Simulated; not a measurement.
# Simulated scanning tunnelling microscopy of Rh(511)

Constant-current images of Rh(511), simulated with PBEsol, 22 × 10 k-points in the plane, at a sample bias of −1.5 V and +1.5 V. Heights count from the topmost atom.

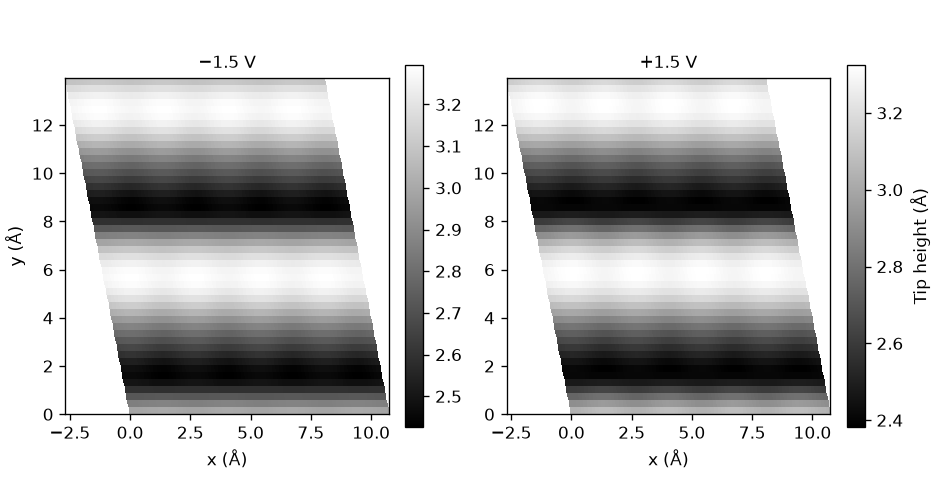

At −1.5 V, where electrons tunnel out of filled states of the sample, the tip stands highest along rows of Rh atoms, the edges of this face's steps, and its height varies by 0.87 Å. At +1.5 V, where electrons tunnel into empty states of the sample, the tip stands highest along rows of Rh atoms, the edges of this face's steps, and its height varies by 0.94 Å. Both polarities show the maximum at the same kind of site. The images rest on the density of states at the tip's centre (Tersoff–Hamann), without a real tip's shape or forces.

Cost of the run (SCF and DOS, PBEsol, Rh, 11 atoms, k-mesh 22×10×1, cutoff 420 eV): 2.6 min of wall time on 4 threads of Intel Xeon 6975P-C (Granite Rapids), shared host.
